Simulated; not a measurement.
Run report: NiI3, single-point calculation (part 1 of 2)

- system: NiI3 (Pm-3m, 4 atoms in the cell)
- method: DFT PBE, scalar-relativistic, plane waves, PAW, spin-polarised

The structure was built on a prototype by a generator; it need not be a known phase. It belongs to a series of runs on one base structure; here: random orbitals: harmonics, high filling.

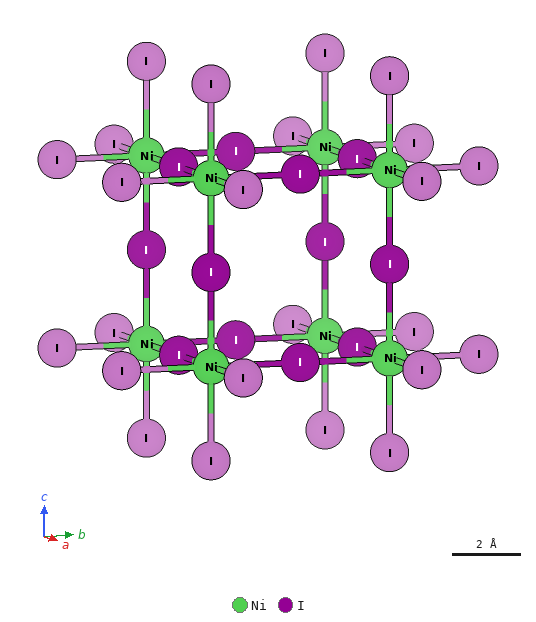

**Figure 1.** The structure as given in the input (ball-and-stick view of the cell of the calculation, seen slightly off an axis; neighbours outside the cell are drawn fainter). An atom can appear more than once, as a periodic image.

The input:
```yaml
crystal:
  lattice:
    - [5.63708717, 0.0, 0.0]
    - [0.0, 5.63708717, 0.0]
    - [0.0, 0.0, 5.63708717]
  atoms:
    - { symbol: Ni, position: [0.0, 0.0, 0.0], spin: 3.0 }
    - { symbol: I, position: [0.5, 0.0, 0.0] }
    - { symbol: I, position: [0.0, 0.0, 0.5] }
    - { symbol: I, position: [0.0, 0.5, 0.0] }
basis:
  ecutwfc: 420
  ecutrho_ratio: 4
kpoints:
  mp_grid: { grid: [4, 4, 4] }
hamiltonian:
  xc: pbe
  hubbard:
    sites:
      - { site: 0, l: d, u_eff: 0.0, starting_ns: [{ spin: up, occupation_matrix: s0up }, { spin: down, occupation_matrix: s0down }] }
    occupation_matrices:
      s0up:
        matrix:
          - [0.97, 0.0, 0.0, 0.0, 0.0]
          - [0.0, 0.97, 0.0, 0.0, 0.0]
          - [0.0, 0.0, 0.97, 0.0, 0.0]
          - [0.0, 0.0, 0.0, 0.97, 0.0]
          - [0.0, 0.0, 0.0, 0.0, 0.97]
      s0down:
        matrix:
          - [0.97, 0.0, 0.0, 0.0, 0.0]
          - [0.0, 0.02, 0.0, 0.0, 0.0]
          - [0.0, 0.0, 0.02, 0.0, 0.0]
          - [0.0, 0.0, 0.0, 0.02, 0.0]
          - [0.0, 0.0, 0.0, 0.0, 0.97]
    ns_hold: { iters: 12 }
scf:
  occupations: { method: gaussian, width: 0.05 }
  lower_state_search: "off"
  max_iter: 150
output:
  forces: true
  stress: true
  eigenvalues: true
  populations: true
  hubbard: { sites: [{ site: 0, l: d }] }
  write_density: true
  write_potential: true
  elf: true
  volumetric_format: npy
magnetization:
  spin_polarized: true
```

Run as:
```bash
dft run input.yaml --threads 2 --pin off --max-ram 3072MiB --backend cpu --events-out ev --progress --plain --runs-dir out
```

The program's output:
```
Warning: crystal.symmetry: narrowed to the stabiliser of the occupation matrices — unitary ops 48 → 16; lowered by the specified shell (site 0, l: d); largest admitted image defect 8.9e-16, smallest excluded 9.5e-1 — at a splitting's scale: the group the occupation matrices' own texture admits
Ni: projections on atomic orbitals take those of the free atom [Ne] 3s2 3p6 3d8 4s2, of charge +0.00 (hamiltonian.pseudopotentials.projection_atoms); the dataset's partial waves leave at most 1.6e-6 of an orbital's norm unspanned inside its sphere
I: projections on atomic orbitals take those of the free atom [Kr] 4d10 5s2 5p5, of charge +0.00 (hamiltonian.pseudopotentials.projection_atoms); the dataset's partial waves leave at most 9.4e-6 of an orbital's norm unspanned inside its sphere
Engine: dft, x86_64-unknown-linux-gnu
Pseudopotentials: kind: paw
Pseudopotential: Ni, paw, valence charge 18, recommended cutoff 420 eV (normal), Ni.paw
Pseudopotential: I, paw, valence charge 17, recommended cutoff 420 eV (normal), I.paw
Functional definition: PBE
  parameter kappa = 0.804
  parameter beta = 0.06672455060314922
  exchange = pbe_x(kappa = kappa, mu = beta*pi^2/3)
  correlation = pbe_c(beta = beta)
Crystal: 4 atoms, lattice volume = 179.128 Å³
Basis set: ecut = 420 eV, 3431 PW (Γ), exchange–correlation on 80×80×80 points (8 copies of the dense FFT grid, shifted against one another)
Bands: 44, of which v1, the nominal top of the filled ones, is band 35 counted from 1 (34 counted from 0)
Symmetry: 16 space group operations
k-points: 18 of 64
Non-local potential: Ni, projectors of the file, l = 0: 3, l = 1: 2, l = 2: 3, l = 3: 1
Non-local potential: I, projectors of the file, l = 0: 2, l = 1: 2, l = 2: 2, l = 3: 2
PAW form: soft (Blöchl's): semilocal exchange-correlation on the pseudo side does not see the compensation charge
PAW one-centre angular grid: Ni, 590 points (default); XC on 64 Gauss nodes
PAW one-centre angular grid: I, 590 points (default); XC on 64 Gauss nodes
Initial density: superposition of atomic densities (chi_scale 0.1, normalization cell, long waves kept (reshape's long-wave potential 0.02 eV rms))
Starting moments: Σ|m| = 3 μB on 1 of 4 sites
Initial wavefunctions: pseudopotential atomic-orbital guess
Functional: x = pbe(κ = 0.804, μ = 0.2195149727645171), c = pbe(β = 0.06672455060314922)
SCF iter   1: F=—  HF=-28368.844848 eV  |F-HF|=—  |Δ(HF+E_count)|=         —  Δρ=4.54e-2 (↑1.67e-2 ↓4.54e-2)  dr2=4.92e0  dr2_m=5.63e-1  M=3.005 μB ∫|m|=3.056 μB  β_m=1.00  ethr=3.10e-3  ⟨swp⟩=8.3  Hψ=7184  notcnv=0  defer=8
preconditioner: auto → Resta (q_TF=auto, 2.327 Å⁻¹)  ε∞=2.6  [insulator: Δε(μ)=0.523 eV  Ē_g=12.327 eV  σ=0.050 eV  W_gap=0.88  n_scr=32 (ndim 8)  ℏωp=15.4 eV  f_vac=0.275  D(μ)=1.61/eV (n_scr^D=6)  ε∞_Penn≈2.6]
spin=Collinear: Resta preconditioning applied to the charge; magnetization (m = ρ↑ − ρ↓) channel mixes plain (no charge-response kernel on spin).
SCF iter   2: F=—  HF=-28368.182556 eV  |F-HF|=—  |Δ(HF+E_count)|=   6.62e-1  Δρ=2.74e-2 (↑1.56e-2 ↓2.74e-2)  dr2=5.26e-1  dr2_m=4.76e-1  M=2.657 μB ∫|m|=2.671 μB  β_m=0.30  ethr=3.10e-3  ⟨swp⟩=3.1  Hψ=3474  notcnv=0  defer=140
SCF iter   3: F=—  HF=-28368.542673 eV  |F-HF|=—  |Δ(HF+E_count)|=   3.60e-1  Δρ=1.98e-2 (↑1.31e-2 ↓1.98e-2)  dr2=1.69e0  dr2_m=2.63e-2  M=3.009 μB ∫|m|=3.038 μB  β_m=1.00  ethr=7.63e-4  ⟨swp⟩=2.9  Hψ=2924  notcnv=0  defer=153
SCF iter   4: F=—  HF=-28369.809595 eV  |F-HF|=—  |Δ(HF+E_count)|=    1.27e0  Δρ=1.91e-1 (↑1.38e-2 ↓1.91e-1)  dr2=6.33e1  dr2_m=1.54e1  M=0.412 μB ∫|m|=0.527 μB  β_m=0.30  ethr=7.63e-4  ⟨swp⟩=3.8  Hψ=3019  notcnv=0  defer=154
SCF iter   5: F=—  HF=-28368.433961 eV  |F-HF|=—  |Δ(HF+E_count)|=    1.38e0  Δρ=3.44e-2 (↑1.75e-2 ↓3.44e-2)  dr2=4.25e-1  dr2_m=1.10e0  M=2.916 μB ∫|m|=2.930 μB  β_m=1.00  ethr=7.63e-4  ⟨swp⟩=3.2  Hψ=3386  notcnv=0  defer=125
SCF iter   6: F=—  HF=-28368.239386 eV  |F-HF|=—  |Δ(HF+E_count)|=   1.95e-1  Δρ=1.19e-2 (↑5.27e-3 ↓1.19e-2)  dr2=1.12e-1  dr2_m=1.15e-1  M=2.735 μB ∫|m|=2.748 μB  β_m=0.30  ethr=6.16e-4  ⟨swp⟩=2.8  Hψ=3215  notcnv=0  defer=111
SCF iter   7: F=—  HF=-28368.455260 eV  |F-HF|=—  |Δ(HF+E_count)|=   2.16e-1  Δρ=9.78e-3 (↑2.97e-3 ↓9.78e-3)  dr2=2.65e-1  dr2_m=2.03e-2  M=2.998 μB ∫|m|=3.012 μB  β_m=1.00  ethr=1.62e-4  ⟨swp⟩=2.0  Hψ=2936  notcnv=0  defer=112
SCF iter   8: F=—  HF=-28368.513631 eV  |F-HF|=—  |Δ(HF+E_count)|=   5.84e-2  Δρ=4.56e-3 (↑4.56e-3 ↓4.37e-3)  dr2=1.07e-3  dr2_m=3.18e-2  M=2.920 μB ∫|m|=2.932 μB  β_m=0.30  ethr=1.62e-4  ⟨swp⟩=2.0  Hψ=2298  notcnv=0  defer=112
SCF iter   9: F=—  HF=-28368.584951 eV  |F-HF|=—  |Δ(HF+E_count)|=   7.13e-2  Δρ=3.16e-3 (↑3.16e-3 ↓7.96e-4)  dr2=2.99e-2  dr2_m=2.37e-3  M=2.987 μB ∫|m|=2.999 μB  β_m=1.00  ethr=1.55e-6  ⟨swp⟩=2.0  Hψ=2627  notcnv=0  defer=112
SCF iter  10: F=—  HF=-28368.627462 eV  |F-HF|=—  |Δ(HF+E_count)|=   4.25e-2  Δρ=1.70e-3 (↑1.70e-3 ↓1.14e-3)  dr2=1.20e-2  dr2_m=6.67e-4  M=2.995 μB ∫|m|=3.006 μB  β_m=0.30  ethr=1.55e-6  ⟨swp⟩=2.0  Hψ=2646  notcnv=0  defer=112
SCF iter  11: F=—  HF=-28368.643890 eV  |F-HF|=—  |Δ(HF+E_count)|=   1.64e-2  Δρ=4.35e-3 (↑1.63e-3 ↓4.35e-3)  dr2=6.33e-2  dr2_m=3.30e-3  M=3.048 μB ∫|m|=3.059 μB  β_m=1.00  ethr=1.55e-6  ⟨swp⟩=2.0  Hψ=2499  notcnv=0  defer=112
SCF iter  12: F=—  HF=-28368.644570 eV  |F-HF|=—  |Δ(HF+E_count)|=   6.81e-4  Δρ=2.43e-3 (↑2.43e-3 ↓1.96e-3)  dr2=1.27e-3  dr2_m=7.47e-3  M=2.993 μB ∫|m|=3.004 μB  β_m=0.30  ethr=1.55e-6  ⟨swp⟩=2.0  Hψ=2708  notcnv=0  defer=112
SCF iter  13: F=—  HF=-28368.650710 eV  |F-HF|=—  |Δ(HF+E_count)|=   6.14e-3  Δρ=1.85e-3 (↑1.85e-3 ↓6.43e-4)  dr2=8.38e-3  dr2_m=1.20e-3  M=3.016 μB ∫|m|=3.027 μB  β_m=0.30  ethr=1.55e-6  ⟨swp⟩=2.0  Hψ=2065  notcnv=0  defer=112
Mixer restart at iter 13: flushing history
SCF iter  14: F=—  HF=-28390.050583 eV  |F-HF|=—  |Δ(HF+E_count)|=         —  Δρ=1.99e-1 (↑1.46e-2 ↓1.99e-1)  dr2=7.28e1  dr2_m=1.60e1  M=0.179 μB ∫|m|=0.269 μB  β_m=0.30  ethr=1.55e-6  ⟨swp⟩=4.5  Hψ=3345  notcnv=0  defer=112
SCF iter  15: F=—  HF=-28381.340267 eV  |F-HF|=—  |Δ(HF+E_count)|=    8.71e0  Δρ=9.61e-2 (↑6.87e-2 ↓9.61e-2)  dr2=3.40e1  dr2_m=3.83e-1  M=2.703 μB ∫|m|=2.710 μB  β_m=1.00  ethr=1.55e-6  ⟨swp⟩=7.3  Hψ=8174  notcnv=0  defer=110
SCF iter  16: F=—  HF=-28378.994290 eV  |F-HF|=—  |Δ(HF+E_count)|=    2.35e0  Δρ=1.29e-1 (↑2.67e-2 ↓1.29e-1)  dr2=2.22e1  dr2_m=9.75e0  M=0.607 μB ∫|m|=0.619 μB  β_m=0.30  ethr=1.55e-6  ⟨swp⟩=5.7  Hψ=6759  notcnv=0  defer=118
SCF iter  17: F=—  HF=-28395.854462 eV  |F-HF|=—  |Δ(HF+E_count)|=    1.69e1  Δρ=2.18e-1 (↑1.44e-1 ↓2.18e-1)  dr2=2.12e2  dr2_m=2.42e0  M=3.672 μB ∫|m|=3.683 μB  β_m=1.00  ethr=1.55e-6  ⟨swp⟩=7.9  Hψ=8545  notcnv=0  defer=95
SCF iter  18: F=—  HF=-28376.305299 eV  |F-HF|=—  |Δ(HF+E_count)|=    1.95e1  Δρ=5.80e-2 (↑5.14e-2 ↓5.80e-2)  dr2=3.01e-1  dr2_m=4.86e0  M=1.728 μB ∫|m|=1.730 μB  β_m=0.30  ethr=1.55e-6  ⟨swp⟩=6.5  Hψ=7044  notcnv=0  defer=141
SCF iter  19: F=—  HF=-28376.903528 eV  |F-HF|=—  |Δ(HF+E_count)|=   5.98e-1  Δρ=4.08e-2 (↑4.08e-2 ↓1.01e-2)  dr2=3.00e0  dr2_m=8.57e-1  M=2.309 μB ∫|m|=2.310 μB  β_m=0.30  ethr=1.55e-6  ⟨swp⟩=4.4  Hψ=5160  notcnv=0  defer=102
Mixer restart at iter 19: flushing history
spin-set hold released at iteration 19 (site moments' squared step at or under half its running peak, from the soft ceiling on): the magnetisation degrees of freedom join the quasi-Newton model from the next iteration; the mixer history was flushed
SCF iter  20: F=—  HF=-28378.547393 eV  |F-HF|=—  |Δ(HF+E_count)|=    1.64e0  Δρ=1.21e-1 (↑1.67e-2 ↓1.21e-1)  dr2=1.81e1  dr2_m=7.53e0  M=0.749 μB ∫|m|=0.750 μB  β_m=0.11  ethr=1.55e-6  ⟨swp⟩=5.0  Hψ=5940  notcnv=0  defer=112  recentre
SCF iter  21: F=—  HF=-28376.978445 eV  |F-HF|=—  |Δ(HF+E_count)|=    1.57e0  Δρ=3.92e-2 (↑3.92e-2 ↓2.60e-2)  dr2=5.73e-1  dr2_m=1.71e0  M=1.672 μB ∫|m|=1.675 μB  β_m=0.26  ethr=1.55e-6  ⟨swp⟩=5.5  Hψ=5766  notcnv=0  defer=120
SCF iter  22: F=—  HF=-28377.295206 eV  |F-HF|=—  |Δ(HF+E_count)|=   3.17e-1  Δρ=7.54e-2 (↑3.03e-2 ↓7.54e-2)  dr2=3.43e0  dr2_m=4.54e0  M=0.616 μB ∫|m|=0.689 μB  β_m=0.19  ethr=1.55e-6  ⟨swp⟩=3.7  Hψ=4805  notcnv=0  defer=105  recentre
SCF iter  23: F=—  HF=-28377.127004 eV  |F-HF|=—  |Δ(HF+E_count)|=   1.68e-1  Δρ=3.74e-2 (↑3.74e-2 ↓3.46e-2)  dr2=2.19e-1  dr2_m=2.09e0  M=1.141 μB ∫|m|=1.195 μB  β_m=0.14  ethr=1.55e-6  ⟨swp⟩=4.1  Hψ=4609  notcnv=0  defer=105
SCF iter  24: F=—  HF=-28377.313456 eV  |F-HF|=—  |Δ(HF+E_count)|=   1.86e-1  Δρ=4.94e-2 (↑3.16e-2 ↓4.94e-2)  dr2=4.36e-1  dr2_m=2.66e0  M=0.296 μB ∫|m|=1.028 μB  β_m=0.25  ethr=1.55e-6  ⟨swp⟩=3.0  Hψ=4652  notcnv=0  defer=108
SCF iter  25: F=—  HF=-28377.286171 eV  |F-HF|=—  |Δ(HF+E_count)|=   2.73e-2  Δρ=2.73e-2 (↑2.54e-2 ↓2.73e-2)  dr2=2.50e-1  dr2_m=1.07e0  M=-0.182 μB ∫|m|=1.583 μB  β_m=0.51  ethr=1.55e-6  ⟨swp⟩=4.6  Hψ=5018  notcnv=0  defer=108
SCF iter  26: F=—  HF=-28377.112278 eV  |F-HF|=—  |Δ(HF+E_count)|=   1.74e-1  Δρ=3.13e-2 (↑1.78e-2 ↓3.13e-2)  dr2=8.02e-1  dr2_m=2.90e-1  M=-1.253 μB ∫|m|=1.586 μB  β_m=0.76  ethr=1.55e-6  ⟨swp⟩=4.2  Hψ=5115  notcnv=0  defer=118
SCF iter  27: F=—  HF=-28377.689318 eV  |F-HF|=—  |Δ(HF+E_count)|=   5.77e-1  Δρ=6.87e-2 (↑6.87e-2 ↓3.47e-2)  dr2=1.28e1  dr2_m=1.28e0  M=-2.568 μB ∫|m|=2.641 μB  β_m=0.78  ethr=1.55e-6  ⟨swp⟩=4.2  Hψ=4891  notcnv=0  defer=121  recentre
SCF iter  28: F=—  HF=-28377.409934 eV  |F-HF|=—  |Δ(HF+E_count)|=   2.79e-1  Δρ=4.32e-2 (↑4.32e-2 ↓2.03e-2)  dr2=2.26e0  dr2_m=1.27e0  M=-1.344 μB ∫|m|=1.407 μB  β_m=0.28  ethr=1.55e-6  ⟨swp⟩=5.0  Hψ=5340  notcnv=0  defer=108
SCF iter  29: F=—  HF=-28377.588466 eV  |F-HF|=—  |Δ(HF+E_count)|=   1.79e-1  Δρ=2.81e-2 (↑2.81e-2 ↓1.22e-2)  dr2=4.37e-1  dr2_m=6.32e-1  M=-0.214 μB ∫|m|=0.288 μB  β_m=0.72  ethr=1.55e-6  ⟨swp⟩=4.3  Hψ=5049  notcnv=0  defer=105
SCF iter  30: F=—  HF=-28377.709955 eV  |F-HF|=—  |Δ(HF+E_count)|=   1.21e-1  Δρ=1.61e-2 (↑3.74e-3 ↓1.61e-2)  dr2=4.10e-1  dr2_m=1.31e-1  M=0.032 μB ∫|m|=0.402 μB  β_m=0.75  ethr=1.55e-6  ⟨swp⟩=3.9  Hψ=4831  notcnv=0  defer=119
SCF iter  31: F=—  HF=-28377.692978 eV  |F-HF|=—  |Δ(HF+E_count)|=   1.70e-2  Δρ=5.48e-3 (↑3.73e-3 ↓5.48e-3)  dr2=1.79e-2  dr2_m=3.01e-2  M=-0.086 μB ∫|m|=0.191 μB  β_m=0.84  ethr=1.55e-6  ⟨swp⟩=3.6  Hψ=4196  notcnv=0  defer=122
SCF iter  32: F=—  HF=-28377.707447 eV  |F-HF|=—  |Δ(HF+E_count)|=   1.45e-2  Δρ=3.14e-3 (↑1.70e-3 ↓3.14e-3)  dr2=2.92e-2  dr2_m=1.58e-3  M=-0.057 μB ∫|m|=0.174 μB  β_m=0.79  ethr=1.55e-6  ⟨swp⟩=3.0  Hψ=3814  notcnv=0  defer=122
SCF iter  33: F=—  HF=-28377.706995 eV  |F-HF|=—  |Δ(HF+E_count)|=   4.51e-4  Δρ=9.48e-4 (↑9.48e-4 ↓2.87e-4)  dr2=1.24e-3  dr2_m=3.32e-4  M=-0.043 μB ∫|m|=0.097 μB  β_m=0.76  ethr=1.55e-6  ⟨swp⟩=2.9  Hψ=3179  notcnv=0  defer=122
SCF iter  34: F=—  HF=-28377.707216 eV  |F-HF|=—  |Δ(HF+E_count)|=   2.21e-4  Δρ=5.52e-4 (↑5.52e-4 ↓1.58e-4)  dr2=3.86e-4  dr2_m=1.64e-4  M=-0.032 μB ∫|m|=0.067 μB  β_m=0.77  ethr=1.55e-6  ⟨swp⟩=1.5  Hψ=1569  notcnv=0  defer=122
SCF iter  35: F=—  HF=-28377.707330 eV  |F-HF|=—  |Δ(HF+E_count)|=   1.14e-4  Δρ=1.90e-4 (↑1.90e-4 ↓1.80e-4)  dr2=6.06e-5  dr2_m=3.41e-5  M=-0.022 μB ∫|m|=0.038 μB  β_m=0.79  ethr=5.60e-7  ⟨swp⟩=1.8  Hψ=1633  notcnv=0  defer=122
SCF iter  36: F=—  HF=-28377.707367 eV  |F-HF|=—  |Δ(HF+E_count)|=   3.73e-5  Δρ=7.59e-5 (↑7.59e-5 ↓6.98e-5)  dr2=3.23e-6  dr2_m=7.59e-6  M=-0.013 μB ∫|m|=0.021 μB  β_m=0.90  ethr=8.79e-8  ⟨swp⟩=2.0  Hψ=2567  notcnv=0  defer=122
SCF iter  37: F=—  HF=-28377.707388 eV  |F-HF|=—  |Δ(HF+E_count)|=   2.05e-5  Δρ=4.20e-5 (↑4.20e-5 ↓3.98e-5)  dr2=4.45e-6  dr2_m=1.11e-6  M=-0.005 μB ∫|m|=0.008 μB  β_m=0.91  ethr=4.68e-9  ⟨swp⟩=3.0  Hψ=3035  notcnv=0  defer=122
SCF iter  38: F=—  HF=-28377.707391 eV  |F-HF|=—  |Δ(HF+E_count)|=   2.86e-6  Δρ=8.39e-6 (↑8.39e-6 ↓7.28e-6)  dr2=1.86e-7  dr2_m=7.43e-8  M=-0.001 μB ∫|m|=0.002 μB  β_m=0.95  ethr=4.68e-9  ⟨swp⟩=2.4  Hψ=2705  notcnv=0  defer=122
iter 39 did not close the SCF: its close was put off for a magnetic moment that had not settled (scf_convergence_deferred on its scf_iter line)
SCF iter  39: F=-28377.707391 eV  HF=-28377.707391 eV  |F-HF|=1.45e-8  |Δ(HF+E_count)|=   1.78e-7  Δρ=3.27e-6 (↑1.46e-6 ↓3.27e-6)  dr2=1.89e-8  dr2_m=5.10e-9  M=-0.000 μB ∫|m|=0.000 μB  β_m=0.97  ethr=1.45e-10  ⟨swp⟩=17.6  Hψ=13569  notcnv=0
iter 40 did not close the SCF: its close was put off for a magnetic moment that had not settled (scf_convergence_deferred on its scf_iter line)
```

Run time: the run behind this (4 atoms in its input) took 32 s of wall time on 2 threads of AMD EPYC 7R43 (Zen 3), with a peak memory of 0.67 GiB. The host was shared, and the program was a development build.
